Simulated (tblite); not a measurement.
**Run report: C3H7NO, geometry relaxation (part 1 of 2)**

System: C3H7NO.
Method: GFN2-xTB geometry optimisation, dihedral held, gas phase (tblite 0.8.0).

It belongs to a series of runs on one base structure; here: dihedral 0-1-2-3 = 240 deg.

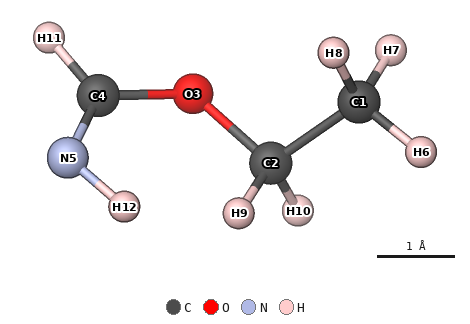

*The starting structure (ball-and-stick view, seen at a tilt; atoms are numbered from 1 in the order of the input).*

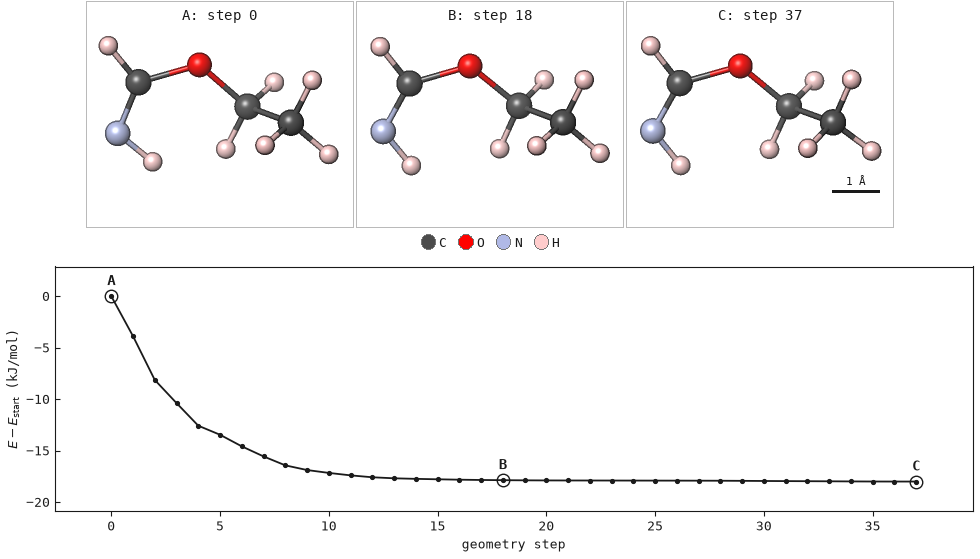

*Frames of the relaxation (ball-and-stick view, seen at a tilt) above the curves, on which the letters mark them (steps are counted from 0).*

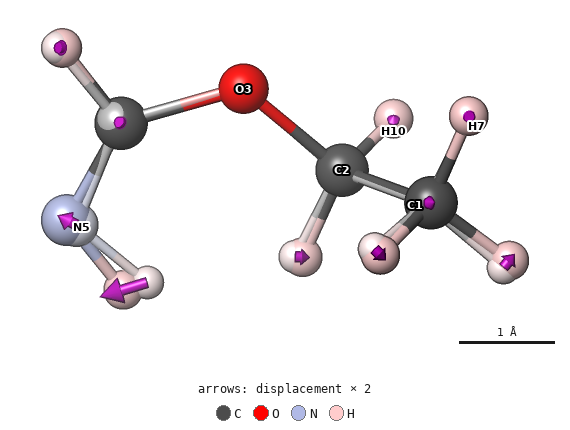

*Start (faint) and end (solid) with the displacements as pink arrows, magnified 2 times (ball-and-stick view, seen at a tilt). The two geometries are laid on each other by the best rigid fit.*

Over 37 geometry steps the energy falls by 18.0 kJ/mol. The largest force component goes from 1.8 to 0.025 eV/Å. The atom that moves furthest after the best rigid fit is H12 (0.27 Å). By element the largest moves are H 0.27 Å, N 0.12 Å, C 0.06 Å, O 0.03 Å. Among the contacts that change: C4–N5 1.278 → 1.248 Å, C1–C2 1.501 → 1.523 Å, C2–O3 1.438 → 1.422 Å, C2–H10 1.110 → 1.096 Å. Among the angles that change: O3–C4–N5 125.7° → 133.1°, N5–C4–H11 123.6° → 118.0°, C4–N5–H12 112.7° → 117.1°. (Atoms are counted from 1 in the order of the input.)

The input and output of the run follow.

Input
```
{"job": {"kind": "relax", "xc": "GFN2-xTB", "basis": "xTB"}, "charge": 0, "multiplicity": 1}
C     -1.776600     0.251000     0.023500
C     -0.387400    -0.315900     0.053500
O      0.556800     0.751200    -0.138500
C      1.390100     0.731900    -1.201600
N      1.465500    -0.200600    -2.072200
H     -2.537200    -0.530900     0.173800
H     -1.910100     1.020500     0.795400
H     -1.969100     0.746700    -0.933000
H     -0.259400    -1.066800    -0.731400
H     -0.202600    -0.783800     1.043300
H      2.030000     1.616100    -1.206400
H      0.792400    -0.949000    -1.905800
```

The first line tells a small driver script what to run in tblite; the rest is the geometry in Å.

Launched with:
```bash
OMP_NUM_THREADS=1 python <driver script> task.json out
```

What the program printed
```
step      E/eV     max force
  0    -461.17483    2.042
  1    -461.21509    2.139
  2    -461.25917    0.620
  3    -461.28245    0.485
  4    -461.30523    0.496
  5    -461.31435    0.424
  6    -461.32602    0.315
  7    -461.33615    0.432
  8    -461.34514    0.372
  9    -461.34986    0.197
 10    -461.35276    0.175
 11    -461.35522    0.238
 12    -461.35714    0.173
 13    -461.35818    0.082
 14    -461.35874    0.074
 15    -461.35918    0.110
 16    -461.35958    0.101
 17    -461.35987    0.059
 18    -461.36007    0.055
 19    -461.36022    0.058
 20    -461.36032    0.052
 21    -461.36037    0.048
 22    -461.36040    0.048
 23    -461.36043    0.045
 24    -461.36047    0.042
 25    -461.36050    0.040
 26    -461.36053    0.038
 27    -461.36057    0.039
 28    -461.36063    0.040
 29    -461.36074    0.047
 30    -461.36088    0.041
 31    -461.36100    0.035
 32    -461.36110    0.036
 33    -461.36120    0.045
 34    -461.36132    0.051
 35    -461.36141    0.042
 36    -461.36145    0.037
 37    -461.36146    0.038
```

Trajectory as extended XYZ (Å, eV, eV/Å), 38 frames, from step=0 to step=37
```
12
Properties=species:S:1:pos:R:3:forces:R:3 step=0 energy=-461.17483
C    -1.7766    0.2510    0.0235   -1.0350   0.4560  -0.0250
C    -0.3874   -0.3159    0.0535    0.4740   0.2040   0.5040
O     0.5568    0.7512   -0.1385    0.0130  -0.0240   0.2120
C     1.3901    0.7319   -1.2016   -0.4580  -1.8490  -0.7350
N     1.4655   -0.2006   -2.0722    0.3630   1.7340   0.8670
H    -2.5372   -0.5309    0.1738    0.3760   0.2610  -0.0530
H    -1.9101    1.0205    0.7954    0.1180  -0.3120  -0.1100
H    -1.9691    0.7467   -0.9330    0.0260  -0.1810   0.0610
H    -0.2594   -1.0668   -0.7314   -0.1890  -0.1510   0.2230
H    -0.2026   -0.7838    1.0433    0.1790   0.2370  -0.4350
H     2.0300    1.6161   -1.2064   -0.1990  -0.3980  -0.1620
H     0.7924   -0.9490   -1.9058    0.3310   0.0230  -0.3480
12
Properties=species:S:1:pos:R:3:forces:R:3 step=1 energy=-461.21509
C    -1.7912    0.2582    0.0277   -0.1020   0.0470  -0.2750
C    -0.3791   -0.3152    0.0559   -0.2060   0.4910   0.3690
O     0.5525    0.7544   -0.1378    0.0730  -0.2240   0.0920
C     1.3874    0.7027   -1.2090   -0.2300   1.4440   1.5610
N     1.4707   -0.1758   -2.0598    0.0780  -1.3190  -1.2780
H    -2.5318   -0.5271    0.1731    0.1030   0.0580   0.0090
H    -1.9084    1.0160    0.7939    0.0220  -0.0230   0.1460
H    -1.9688    0.7441   -0.9321   -0.0350  -0.0950   0.0000
H    -0.2620   -1.0690   -0.7282   -0.1570  -0.1230   0.1820
H    -0.2001   -0.7805    1.0371    0.2120   0.1320  -0.1940
H     2.0272    1.6104   -1.2087   -0.4140  -0.7160  -0.1220
H     0.7972   -0.9487   -1.9108    0.6560   0.3310  -0.4890
12
Properties=species:S:1:pos:R:3:forces:R:3 step=2 energy=-461.25917
C    -1.7961    0.2607    0.0272    0.1570  -0.0050  -0.2120
C    -0.3785   -0.3108    0.0592   -0.3540   0.3140   0.1140
O     0.5508    0.7541   -0.1374    0.0540  -0.1160   0.2250
C     1.3852    0.7078   -1.1958   -0.1580   0.0240   0.1610
N     1.4728   -0.1815   -2.0685    0.1370   0.0830  -0.1050
H    -2.5294   -0.5256    0.1729    0.0090  -0.0230   0.0240
H    -1.9077    1.0146    0.7948   -0.0220   0.0450   0.1770
H    -1.9690    0.7425   -0.9318   -0.0620  -0.0410  -0.0700
H    -0.2643   -1.0707   -0.7256   -0.1560  -0.0230   0.2440
H    -0.1974   -0.7783    1.0336    0.2080   0.1030  -0.0510
H     2.0225    1.6021   -1.2105   -0.2460  -0.4500  -0.0720
H     0.8046   -0.9454   -1.9167    0.4330   0.0900  -0.4350
12
Properties=species:S:1:pos:R:3:forces:R:3 step=3 energy=-461.28245
C    -1.7971    0.2630    0.0257    0.1050   0.0230  -0.0740
C    -0.3830   -0.3040    0.0608   -0.2450   0.0700   0.0360
O     0.5478    0.7544   -0.1344    0.0750  -0.0670   0.2140
C     1.3827    0.7046   -1.1871   -0.1690  -0.2830  -0.2090
N     1.4770   -0.1785   -2.0720    0.1680   0.3680   0.1570
H    -2.5274   -0.5249    0.1732   -0.0160  -0.0370   0.0240
H    -1.9076    1.0142    0.7983   -0.0450   0.0390   0.1160
H    -1.9702    0.7407   -0.9329   -0.0760   0.0080  -0.1080
H    -0.2685   -1.0722   -0.7195   -0.1390   0.0470   0.2280
H    -0.1920   -0.7750    1.0303    0.1500   0.1000   0.0270
H     2.0156    1.5894   -1.2129   -0.0720  -0.1780  -0.0140
H     0.8165   -0.9424   -1.9281    0.2650  -0.0910  -0.3960
12
Properties=species:S:1:pos:R:3:forces:R:3 step=4 energy=-461.30523
C    -1.7989    0.2678    0.0249   -0.0260   0.0310   0.0250
C    -0.3915   -0.2957    0.0628   -0.0420  -0.1410   0.0660
O     0.5434    0.7550   -0.1275    0.0870  -0.0720   0.1140
C     1.3763    0.6959   -1.1759   -0.1140  -0.2700  -0.4000
N     1.4866   -0.1695   -2.0762    0.0940   0.3110   0.2570
H    -2.5247   -0.5242    0.1740   -0.0430  -0.0290   0.0230
H    -1.9084    1.0139    0.8046   -0.0750   0.0490   0.0350
H    -1.9735    0.7386   -0.9367   -0.0770   0.0480  -0.0730
H    -0.2771   -1.0730   -0.7067   -0.0930   0.0670   0.0970
H    -0.1820   -0.7681    1.0261    0.0390   0.0800   0.1370
H     2.0055    1.5697   -1.2163    0.1380   0.1760   0.0770
H     0.8378   -0.9409   -1.9519    0.1140  -0.2510  -0.3600
12
Properties=species:S:1:pos:R:3:forces:R:3 step=5 energy=-461.31435
C    -1.8005    0.2705    0.0259   -0.0680   0.0110   0.0050
C    -0.3952   -0.2943    0.0643    0.0150  -0.1090   0.1320
O     0.5414    0.7548   -0.1239    0.1030  -0.1020   0.0230
C     1.3728    0.6910   -1.1730   -0.0650  -0.0360  -0.2760
N     1.4919   -0.1645   -2.0768    0.0460   0.0940   0.1300
H    -2.5240   -0.5242    0.1747   -0.0520  -0.0110   0.0250
H    -1.9099    1.0145    0.8080   -0.0830   0.0540   0.0040
H    -1.9761    0.7383   -0.9392   -0.0630   0.0400   0.0000
H    -0.2825   -1.0727   -0.6998   -0.0600   0.0230  -0.0020
H    -0.1770   -0.7637    1.0264   -0.0160   0.0570   0.1750
H     2.0029    1.5633   -1.2165    0.1550   0.2310   0.1140
H     0.8498   -0.9437   -1.9687    0.0880  -0.2520  -0.3300
12
Properties=species:S:1:pos:R:3:forces:R:3 step=6 energy=-461.32602
C    -1.8037    0.2743    0.0287   -0.0880  -0.0320  -0.0540
C    -0.3996   -0.2945    0.0675    0.0420   0.0130   0.2200
O     0.5386    0.7539   -0.1206    0.1270  -0.1360  -0.0860
C     1.3689    0.6859   -1.1713   -0.0090   0.2810  -0.0490
N     1.4995   -0.1589   -2.0771   -0.0020  -0.2190  -0.1040
H    -2.5244   -0.5244    0.1762   -0.0590   0.0210   0.0310
H    -1.9138    1.0168    0.8127   -0.0850   0.0500  -0.0320
H    -1.9808    0.7386   -0.9420   -0.0320   0.0110   0.1200
H    -0.2906   -1.0722   -0.6914   -0.0120  -0.0530  -0.1150
H    -0.1709   -0.7568    1.0307   -0.0830   0.0290   0.1810
H     2.0023    1.5592   -1.2143    0.1060   0.1960   0.1430
H     0.8681   -0.9522   -1.9980    0.0940  -0.1620  -0.2530
12
Properties=species:S:1:pos:R:3:forces:R:3 step=7 energy=-461.33615
C    -1.8075    0.2772    0.0323   -0.0700  -0.0670  -0.0930
C    -0.4026   -0.2956    0.0720    0.0310   0.1100   0.2360
O     0.5362    0.7525   -0.1203    0.1390  -0.1410  -0.1320
C     1.3670    0.6834   -1.1713    0.0180   0.3930   0.0590
N     1.5067   -0.1562   -2.0778   -0.0060  -0.3560  -0.2450
H    -2.5262   -0.5243    0.1784   -0.0620   0.0440   0.0390
H    -1.9192    1.0200    0.8164   -0.0800   0.0340  -0.0570
H    -1.9859    0.7392   -0.9422   -0.0030  -0.0140   0.2010
H    -0.2984   -1.0727   -0.6857    0.0250  -0.0880  -0.1440
H    -0.1669   -0.7500    1.0385   -0.1280   0.0140   0.1380
H     2.0039    1.5595   -1.2092    0.0290   0.1000   0.1420
H     0.8866   -0.9635   -2.0300    0.1060  -0.0290  -0.1440
12
Properties=species:S:1:pos:R:3:forces:R:3 step=8 energy=-461.34514
C    -1.8116    0.2788    0.0366   -0.0250  -0.0820  -0.0880
C    -0.4047   -0.2968    0.0779   -0.0010   0.1410   0.1630
O     0.5342    0.7508   -0.1235    0.1350  -0.1200  -0.1130
C     1.3673    0.6833   -1.1732    0.0150   0.2770   0.0280
N     1.5138   -0.1566   -2.0801    0.0390  -0.2680  -0.2550
H    -2.5297   -0.5236    0.1813   -0.0630   0.0490   0.0500
H    -1.9262    1.0240    0.8189   -0.0650   0.0080  -0.0650
H    -1.9910    0.7398   -0.9387    0.0170  -0.0250   0.2100
H    -0.3053   -1.0743   -0.6826    0.0480  -0.0660  -0.0810
H    -0.1658   -0.7431    1.0493   -0.1460   0.0150   0.0570
H     2.0069    1.5630   -1.2013   -0.0490  -0.0230   0.1060
H     0.9057   -0.9757   -2.0634    0.0950   0.0930  -0.0150
12
Properties=species:S:1:pos:R:3:forces:R:3 step=9 energy=-461.34986
C    -1.8137    0.2782    0.0394    0.0080  -0.0660  -0.0480
C    -0.4050   -0.2969    0.0814   -0.0260   0.0970   0.0670
O     0.5339    0.7494   -0.1282    0.1150  -0.0940  -0.0550
C     1.3692    0.6844   -1.1763   -0.0120   0.0700  -0.0690
N     1.5182   -0.1589   -2.0833    0.1010  -0.0520  -0.1610
H    -2.5330   -0.5226    0.1838   -0.0580   0.0320   0.0560
H    -1.9312    1.0263    0.8187   -0.0490  -0.0080  -0.0450
H    -1.9933    0.7399   -0.9332    0.0150  -0.0140   0.1390
H    -0.3077   -1.0758   -0.6826    0.0480  -0.0190   0.0080
H    -0.1685   -0.7395    1.0564   -0.1270   0.0250  -0.0020
H     2.0085    1.5660   -1.1949   -0.0670  -0.0790   0.0600
H     0.9160   -0.9812   -2.0800    0.0530   0.1060   0.0510
12
Properties=species:S:1:pos:R:3:forces:R:3 step=10 energy=-461.35276
C    -1.8147    0.2767    0.0415    0.0160  -0.0370  -0.0150
C    -0.4049   -0.2963    0.0831   -0.0380   0.0330   0.0010
O     0.5346    0.7481   -0.1328    0.0880  -0.0760   0.0000
C     1.3713    0.6848   -1.1797   -0.0340  -0.0900  -0.1460
N     1.5226   -0.1604   -2.0874    0.1240   0.1090  -0.0590
H    -2.5360   -0.5215    0.1863   -0.0480   0.0090   0.0570
H    -1.9349    1.0274    0.8175   -0.0330  -0.0110  -0.0120
H    -1.9942    0.7399   -0.9275    0.0010   0.0050   0.0470
H    -0.3079   -1.0768   -0.6827    0.0390   0.0130   0.0680
H    -0.1727   -0.7371    1.0604   -0.0930   0.0340  -0.0320
H     2.0086    1.5670   -1.1901   -0.0440  -0.0740   0.0210
H     0.9218   -0.9824   -2.0874    0.0220   0.0850   0.0680
12
Properties=species:S:1:pos:R:3:forces:R:3 step=11 energy=-461.35522
C    -1.8154    0.2750    0.0439    0.0040  -0.0030  -0.0020
C    -0.4052   -0.2953    0.0838   -0.0420  -0.0230  -0.0290
O     0.5357    0.7462   -0.1375    0.0580  -0.0670   0.0380
C     1.3730    0.6837   -1.1836   -0.0400  -0.1620  -0.1700
N     1.5287   -0.1605   -2.0930    0.1010   0.1770   0.0210
H    -2.5395   -0.5202    0.1895   -0.0320  -0.0110   0.0530
H    -1.9386    1.0281    0.8163   -0.0140  -0.0080   0.0270
H    -1.9950    0.7399   -0.9217   -0.0170   0.0200  -0.0380
H    -0.3072   -1.0776   -0.6814    0.0260   0.0200   0.0900
H    -0.1781   -0.7344    1.0630   -0.0510   0.0350  -0.0370
H     2.0076    1.5660   -1.1857   -0.0030  -0.0380  -0.0100
H     0.9275   -0.9814   -2.0924    0.0090   0.0590   0.0590
12
Properties=species:S:1:pos:R:3:forces:R:3 step=12 energy=-461.35714
C    -1.8165    0.2738    0.0462   -0.0190   0.0240  -0.0170
C    -0.4061   -0.2946    0.0839   -0.0420  -0.0430  -0.0190
O     0.5368    0.7437   -0.1413    0.0390  -0.0660   0.0430
C     1.3742    0.6812   -1.1874   -0.0270  -0.1170  -0.1240
N     1.5359   -0.1590   -2.0989    0.0500   0.1410   0.0480
H    -2.5428   -0.5193    0.1933   -0.0110  -0.0200   0.0440
H    -1.9421    1.0285    0.8161    0.0050  -0.0030   0.0550
H    -1.9961    0.7401   -0.9176   -0.0330   0.0240  -0.0830
H    -0.3065   -1.0783   -0.6784    0.0120  -0.0040   0.0690
H    -0.1834   -0.7312    1.0644   -0.0160   0.0260  -0.0200
H     2.0062    1.5636   -1.1822    0.0350   0.0050  -0.0290
H     0.9338   -0.9792   -2.0968    0.0070   0.0330   0.0330
12
Properties=species:S:1:pos:R:3:forces:R:3 step=13 energy=-461.35818
C    -1.8178    0.2739    0.0476   -0.0330   0.0290  -0.0430
C    -0.4075   -0.2946    0.0836   -0.0390  -0.0230   0.0120
O     0.5373    0.7415   -0.1431    0.0370  -0.0660   0.0260
C     1.3747    0.6787   -1.1896   -0.0110  -0.0120  -0.0490
N     1.5412   -0.1568   -2.1028    0.0090   0.0530   0.0240
H    -2.5447   -0.5190    0.1964    0.0030  -0.0120   0.0340
H    -1.9441    1.0287    0.8173    0.0160  -0.0030   0.0540
H    -1.9976    0.7405   -0.9165   -0.0400   0.0150  -0.0700
H    -0.3063   -1.0792   -0.6752    0.0030  -0.0390   0.0280
H    -0.1862   -0.7285    1.0649   -0.0030   0.0130   0.0020
H     2.0056    1.5614   -1.1808    0.0480   0.0270  -0.0290
H     0.9390   -0.9772   -2.1004    0.0100   0.0170   0.0120
12
Properties=species:S:1:pos:R:3:forces:R:3 step=14 energy=-461.35874
C    -1.8192    0.2748    0.0480   -0.0300   0.0180  -0.0590
C    -0.4090   -0.2950    0.0833   -0.0320   0.0050   0.0350
O     0.5373    0.7396   -0.1439    0.0420  -0.0600   0.0100
C     1.3752    0.6772   -1.1905   -0.0010   0.0680   0.0040
N     1.5443   -0.1551   -2.1048   -0.0090  -0.0140  -0.0070
H    -2.5456   -0.5189    0.1986    0.0090   0.0020   0.0240
H    -1.9449    1.0288    0.8191    0.0200  -0.0060   0.0350
H    -1.9992    0.7409   -0.9173   -0.0400   0.0040  -0.0350
H    -0.3065   -1.0805   -0.6728   -0.0050  -0.0600  -0.0010
H    -0.1875   -0.7266    1.0652   -0.0060   0.0040   0.0130
H     2.0060    1.5603   -1.1806    0.0420   0.0280  -0.0210
H     0.9427   -0.9760   -2.1032    0.0100   0.0100   0.0020
12
Properties=species:S:1:pos:R:3:forces:R:3 step=15 energy=-461.35918
C    -1.8208    0.2759    0.0480   -0.0160   0.0010  -0.0630
C    -0.4105   -0.2958    0.0829   -0.0210   0.0260   0.0440
O     0.5373    0.7377   -0.1447    0.0480  -0.0480   0.0050
C     1.3761    0.6765   -1.1909   -0.0010   0.1060   0.0280
N     1.5465   -0.1536   -2.1062   -0.0130  -0.0480  -0.0260
H    -2.5462   -0.5189    0.2008    0.0100   0.0150   0.0130
H    -1.9452    1.0288    0.8212    0.0220  -0.0100   0.0090
H    -2.0014    0.7413   -0.9186   -0.0380  -0.0050   0.0020
H    -0.3068   -1.0826   -0.6709   -0.0140  -0.0650  -0.0150
H    -0.1885   -0.7251    1.0658   -0.0130   0.0010   0.0130
H     2.0072    1.5601   -1.1808    0.0290   0.0200  -0.0110
H     0.9458   -0.9750   -2.1054    0.0070   0.0060  -0.0010
12
Properties=species:S:1:pos:R:3:forces:R:3 step=16 energy=-461.35958
C    -1.8223    0.2770    0.0476    0.0040  -0.0160  -0.0540
C    -0.4120   -0.2967    0.0824   -0.0060   0.0350   0.0390
O     0.5374    0.7358   -0.1460    0.0500  -0.0300   0.0110
C     1.3777    0.6768   -1.1913   -0.0100   0.0980   0.0220
N     1.5484   -0.1524   -2.1074   -0.0060  -0.0450  -0.0240
H    -2.5466   -0.5186    0.2032    0.0070   0.0220   0.0030
H    -1.9449    1.0286    0.8231    0.0230  -0.0130  -0.0180
H    -2.0041    0.7417   -0.9198   -0.0350  -0.0110   0.0300
H    -0.3072   -1.0858   -0.6694   -0.0230  -0.0510  -0.0110
H    -0.1901   -0.7237    1.0667   -0.0180   0.0020   0.0040
H     2.0091    1.5608   -1.1811    0.0130   0.0070   0.0000
H     0.9482   -0.9740   -2.1068    0.0010   0.0020  -0.0020
```

Run time: the GFN2-xTB geometry optimisation behind this (12 atoms in its input) needed 0.26 s (wall time) on one thread of Arm Neoverse V1, with a peak memory of 0.18 GiB. The host was shared, so the time is rough.
